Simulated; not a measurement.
# SiNH4 (doublet): trial inputs and their diagnosis at distance N1–H4 along a hydrogen transfer = 1.012 Å

1 input is run for SiNH4 (doublet) as typed; the log has to tell whether the result can be used and what must change.

Computed with an electronic-structure code, Gaussian basis. Level: the settings change from run to run.

## (1) The system

The geometry derives from fragments relaxed apart (PBE0/def2-TZVP) and kept rigid, so it is no stationary point. A hydrogen atom is moved between rigid fragments.

6 atoms, charge 0, spin multiplicity 2.

Atoms are counted from 1 here; the program's logs count them from 0.

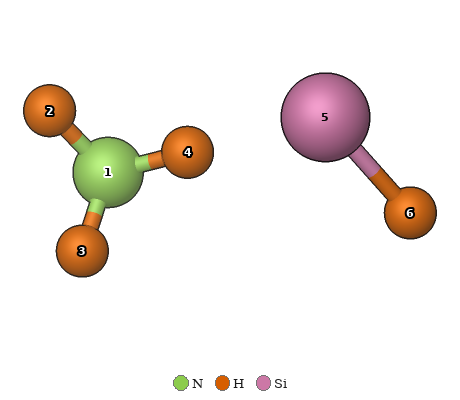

The structure; nitrogen green, hydrogen orange, silicon pink; atoms are numbered from 1 in the order of the file.

## (2) Try 1

File in.yaml:

```yaml
crystal:
  periodic: [false, false, false]
  atoms:
    - {symbol: N, position_ang: [-1.766280, 0.019973, -0.019236]}
    - {symbol: H, position_ang: [-2.063560, 0.987807, -0.019236]}
    - {symbol: H, position_ang: [-2.063559, -0.382326, 0.861023]}
    - {symbol: H, position_ang: [-0.753819, 0.019973, -0.019236]}
    - {symbol: Si, position_ang: [1.005720, 0.019973, -0.019236]}
    - {symbol: H, position_ang: [1.402155, -1.459540, -0.019236]}
basis:
  gaussian: {orbitals: cc-pVDZ}
magnetization: {spin_polarized: false, initial_magnetization: 1}
correlation: {method: sc_nevpt2, electrons: outside_noble_gas, active_space: {window: {electrons: 3, orbitals: 3}, places: [1, 2]}}
scf: {lower_state_search: off}
```

Started as:

```sh
> dft run in.yaml --threads 1 --pin off --events-out ev --progress --plain --max-ram 2393MiB
```

Log:

```text
Error: invalid value for `correlation.active_space`: name one of window, places and ras
```

Wall time 0.03 s (1 thread of Arm Neoverse V1, shared host).

Diagnosis: The run was refused. The active space is defined twice. Fix: keep one definition.

## (3) Summary

```
try                level    ended                              cause    time
  1  NEVPT2(3,3)/cc-pVDZ  refused  the active space is defined twice  0.03 s
```

1 refused.
